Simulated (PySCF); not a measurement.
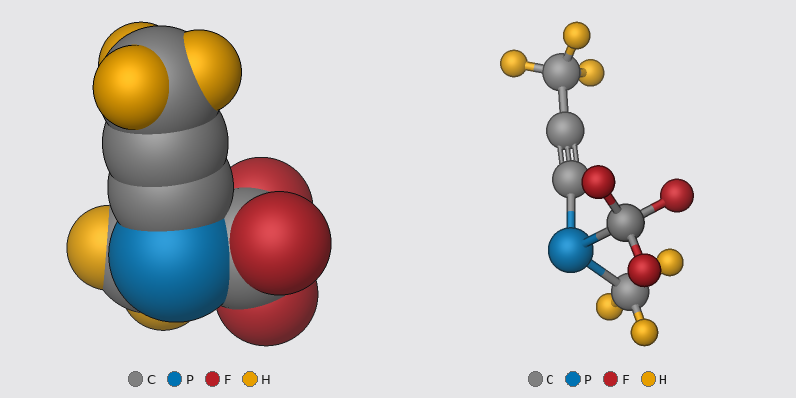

The same structure drawn twice, from different directions.

The geometry was computed by an optimisation with GFN2-xTB. No frequency run is at hand to confirm it as a minimum.

Description:

It has 15 atoms: 5 carbon, 6 hydrogen, 3 fluorine and 1 phosphorus (C5H6F3P). SMILES: `CC#CP(C)C(F)(F)F`. It has no ring. Among its groups: alkyne, C–F bond. The point group is C1. Coordination: 3 C tetrahedral; 2 C linear; 1 P trigonal pyramidal.

The parts below concern this one geometry. Atoms keep their numbers from picture to picture.

Geometry

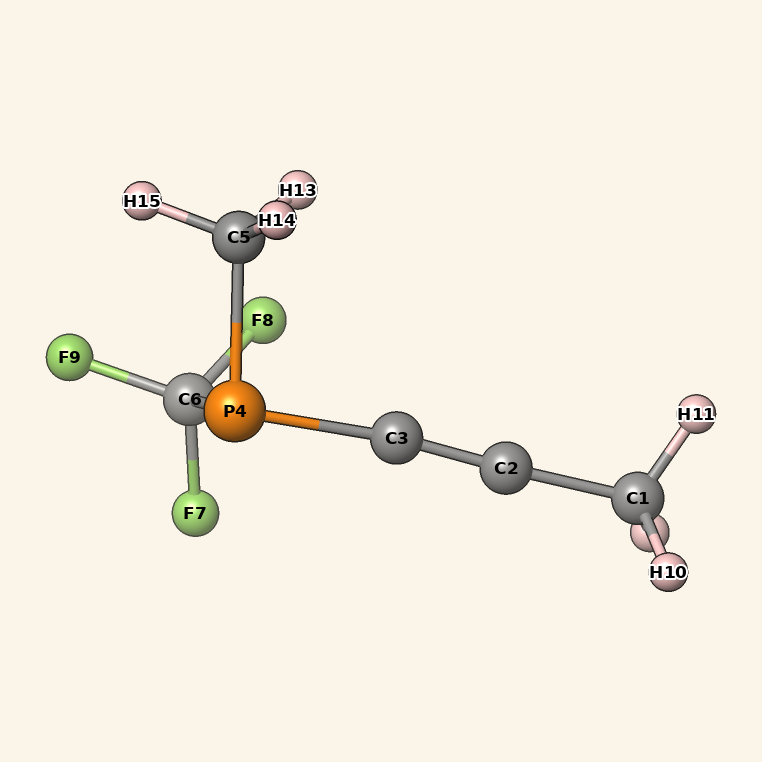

C6 lies behind P4. The molecule seen a little off the P4–C6 bond, P4 in front. Depth is shown by fading: the farther an atom, the more it takes the colour of the background. No frequency run is at hand to confirm it as a minimum.

> What is the torsion angle C5–P4–C6–F7? The sign is positive where the front bond must turn clockwise to cover the back bond.

171°, antiperiplanar (anti).

Excitation

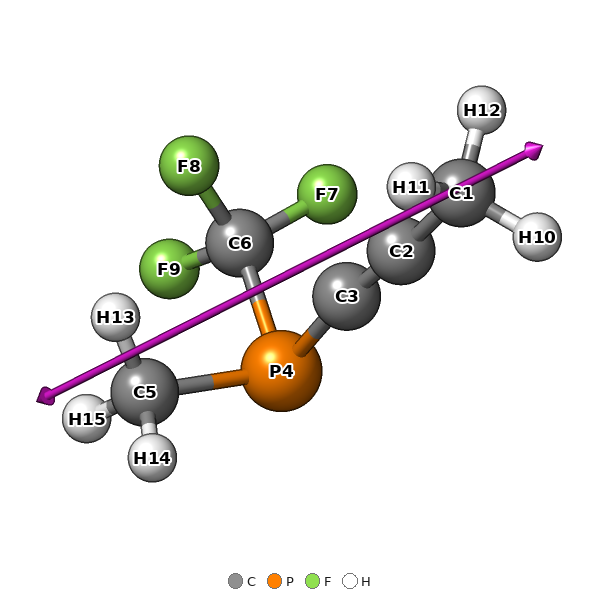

The double arrow shows the direction of the transition dipole to excited singlet state 2 (its length means nothing). No frequency run is at hand to confirm it as a minimum. Level of theory: TDDFT PBE0/def2-SVPD, vertical, gas phase, core orbitals frozen in the response (PySCF 2.14.0).

> How is the transition polarised?

Nearly parallel to the C6–F9 bond.

> Where does the transition lie, and how strong is it?

5.97 eV (208 nm), oscillator strength 0.021, mainly HOMO → LUMO+1 (weight 0.58); transition dipole 0.97 D.

NMR shielding

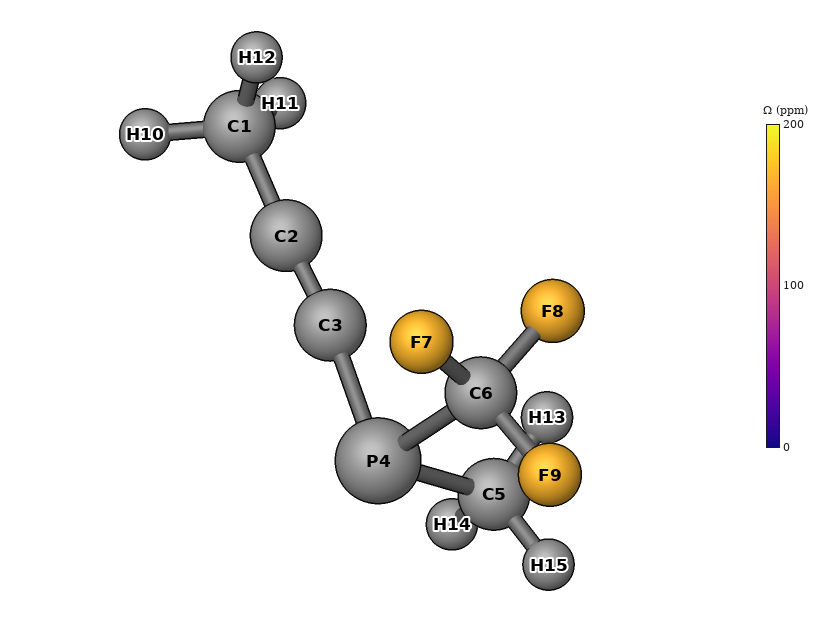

The F atoms are coloured by the span of their shielding tensor. No frequency run is at hand to confirm it as a minimum. Properties computed with GIAO PBE0/pcSseg-1 NMR shielding, non-relativistic, gas phase (PySCF 2.14.0). Principal shieldings σ11 ≤ σ22 ≤ σ33, span Ω = σ33 − σ11, skew κ = 3(σiso − σ22)/Ω.

Give the shielding tensors of the F atoms.

| atom | σ11 | σ22 | σ33 | σiso | Ω | κ |
| --- | --- | --- | --- | --- | --- | --- |
| F7 | 157.4 | 238.2 | 326.8 | 240.8 | 169.4 | 0.05 |
| F8 | 166.0 | 244.6 | 333.6 | 248.1 | 167.6 | 0.06 |
| F9 | 163.3 | 253.1 | 331.9 | 249.4 | 168.6 | −0.06 |

Shieldings and span in ppm.

Charges

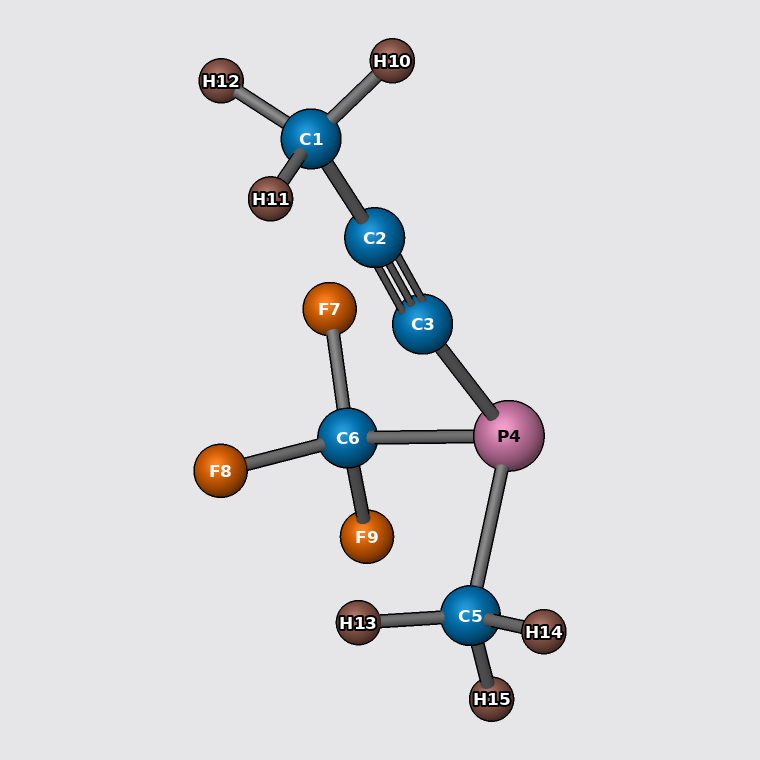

The questions are on ESP-fitted charges. No frequency run is at hand to confirm it as a minimum. Method: PBE0/pcSseg-1, gas phase (PySCF 2.14.0).

List the ESP-fitted charges.

```json
{"atom": "C1", "value (e)": "−0.53"}
{"atom": "C2", "value (e)": "0.12"}
{"atom": "C3", "value (e)": "−0.14"}
{"atom": "P4", "value (e)": "−0.07"}
{"atom": "C5", "value (e)": "−0.31"}
{"atom": "C6", "value (e)": "0.43"}
{"atom": "F7", "value (e)": "−0.16"}
{"atom": "F8", "value (e)": "−0.16"}
{"atom": "F9", "value (e)": "−0.14"}
{"atom": "H10", "value (e)": "0.19"}
{"atom": "H11", "value (e)": "0.19"}
{"atom": "H12", "value (e)": "0.19"}
{"atom": "H13", "value (e)": "0.09"}
{"atom": "H14", "value (e)": "0.16"}
{"atom": "H15", "value (e)": "0.14"}
```

The geometry is semi-empirical. Around P such bond lengths and angles can be off by a tenth of an ångström or more and by several degrees, and values that hang on the shape move with them.

Wall-clock times with 15 atoms in the input: PBE0/pcSseg-1 NMR shielding, 29 s; TDDFT PBE0/def2-SVPD, 39 s. They ran on one thread of AMD EPYC 9R14. This isn't a like-for-like benchmark. The hosts were shared, so the times are rough.
